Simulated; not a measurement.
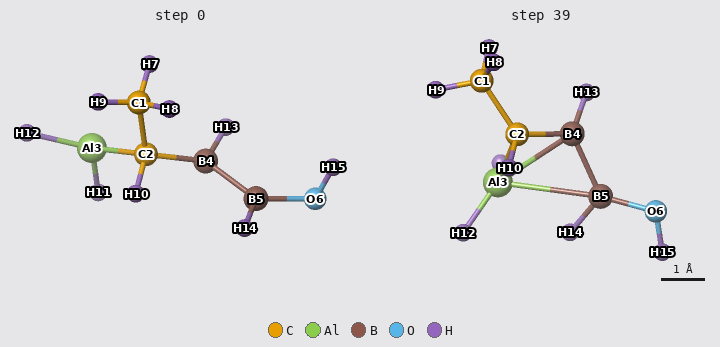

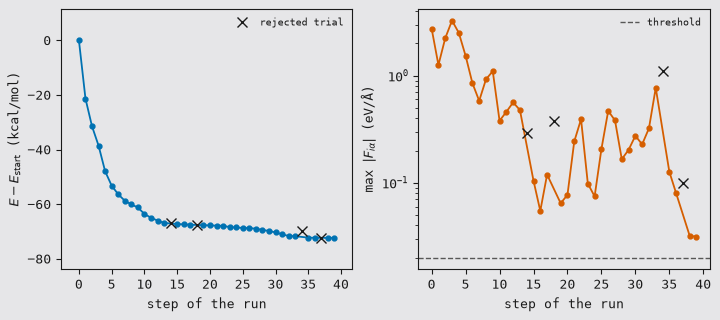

First and last geometry of a relaxation of C$_{2}$H$_{9}$AlB$_{2}$O, with the history of the run. A ball-and-stick model, seen from a free direction.

The run prepares the start of a later molecular dynamics calculation, from a guessed geometry.

These are results of UKS PBE/STO-3G, not measurements.

Input
```yaml
crystal:
  periodic: [false, false, false]
  atoms:
    - { symbol: C, position_ang: [0.6655, -1.6167, 0.4074] }
    - { symbol: C, position_ang: [0.6563, -0.1688, -0.2025] }
    - { symbol: Al, position_ang: [1.2426, -0.2135, -2.1212] }
    - { symbol: B, position_ang: [-0.7041, 0.5351, -0.1409] }
    - { symbol: B, position_ang: [-1.196, 1.4652, 1.1421] }
    - { symbol: O, position_ang: [-2.5644, 1.9865, 1.2891] }
    - { symbol: H, position_ang: [-0.0658, -2.218, -0.1594] }
    - { symbol: H, position_ang: [0.3403, -1.5103, 1.4538] }
    - { symbol: H, position_ang: [1.6316, -2.0146, 0.3993] }
    - { symbol: H, position_ang: [1.393, 0.4506, 0.389] }
    - { symbol: H, position_ang: [1.1277, 1.1271, -2.9406] }
    - { symbol: H, position_ang: [2.5876, -1.0821, -2.4241] }
    - { symbol: H, position_ang: [-1.6861, 0.1817, -0.8765] }
    - { symbol: H, position_ang: [-0.4138, 1.7644, 1.9904] }
    - { symbol: H, position_ang: [-3.036, 1.2626, 1.8235] }
magnetization:
  spin_polarized: true
basis:
  gaussian: { orbitals: STO-3G }
hamiltonian:
  xc: pbe
relax:
  f_tol: 0.02
  max_steps: 40
```

Command:
```bash
dft run input.yaml --threads 1 --pin off --max-ram 2048MiB --backend cpu --events-out ev --progress --plain --runs-dir out
```

Question: Read the history and describe the run.

Answer: The relaxation stopped without meeting its thresholds, so the last structure isn't shown to be converged. It used up its limit of 40 steps. The atom that moves furthest after the best rigid fit is H12 (3.03 Å). By element the largest moves are H 3.03 Å, Al 1.46 Å, C 0.84 Å, B 0.82 Å, O 0.55 Å. Near-neighbour distances that change, for instance: Al3–H14 4.854 → 2.078 Å, Al3–B5 4.406 → 2.513 Å, Al3–B4 2.876 → 2.292 Å, Al3–H12 1.629 → 1.511 Å. Among the angles between lasting bonds that change: Al3–C2–B4 107.9° → 78.6°, Al3–C2–H10 108.8° → 96.4°, B4–C2–H10 107.8° → 119.7°. Among other motions, groups turn about B5–O6 by about 90°. Over 35 accepted moves (39 points after the start) the energy falls by 72.3 kcal/mol. Largest force component: 2.7 eV/Å at the start, 0.031 eV/Å at the end. The line search rejected the trial steps at points 14, 18, 34, 37 of the run, counted from 0. The run took 3.2 min on 1 thread of Arm Neoverse V2, with other jobs on the host, peak memory 0.18 GiB.

Limits of the set-up: STO-3G is a minimal basis, so the numbers are rough.
